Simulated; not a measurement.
# Does disorder add resistance in series? Al(111) layers with 25 % Os

Two lengths of the disordered region are known. What area resistance does the third give?

Set-up. Plane waves with PAW datasets at their recommended cutoffs (420 eV for most), Fermi-Dirac smearing; ballistic transmission by layer matching. The area resistance is RA = A (h/2e²)(1/T − 1/N), with T the zone-mean transmission per spin and N the lead's channels, both averaged over a few energies near the Fermi level; for magnets each spin is taken apart, with h/e², and the two conduct in parallel. Lateral cell 2x2, PBE, a fresh random draw for each length.

The runs, with one result withheld:

```
length (Å)  channels N  RA (fΩ m²)
      9.35       5.470        1.11
      18.7       5.490        2.01
      28.0       5.470           ?
```

Worked fit:

Ohm's law makes RA linear in the length: the slope is (2.01 − 1.11)/(18.7 − 9.35) = 0.0963 fΩ m² per Å, or 96 µΩ cm. Then 2.01 + 0.0963 × 9.35. Predicted: 2.91 fΩ m².

What the run gave:

3.52 fΩ m², so the prediction is 17 % too low. The three lengths together give 129 µΩ cm. Single draws scatter; these runs don't part the causes of the miss, and leave the question open.

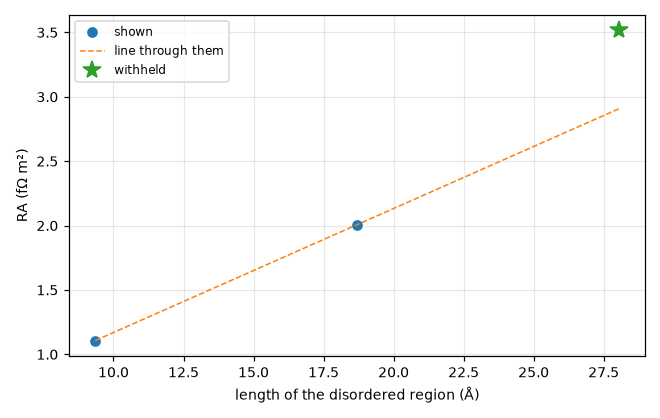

Area resistance against length.

**Limits.** The scatterers repeat sideways with the small cell. The slope is a raw one; a model of isotropic scattering puts it 1.00 times the bulk value over these lengths. Atoms sit unrelaxed on the host's lattice, and the pair may not mix at random in practice. Spin-orbit coupling is left out, which matters for Os.

Wall times in the study that this comes from, which may hold more runs than are used here (SCF and transmission, PBE, k-mesh 5×5×1, cutoff 420 eV), all on 4 threads of Arm Neoverse V1, shared host:

| formula | atoms | wall time |
| --- | --- | --- |
| Al9Os | 40 | 3.6 min |
| Al6Os | 56 | 9 min |
| Al5Os | 72 | 14 min |

[Logs are printed without paths, hosts, clocks, repeated set-up lines and the standing remarks that a program may print on its own settings, such as how far it seeks lower states.]
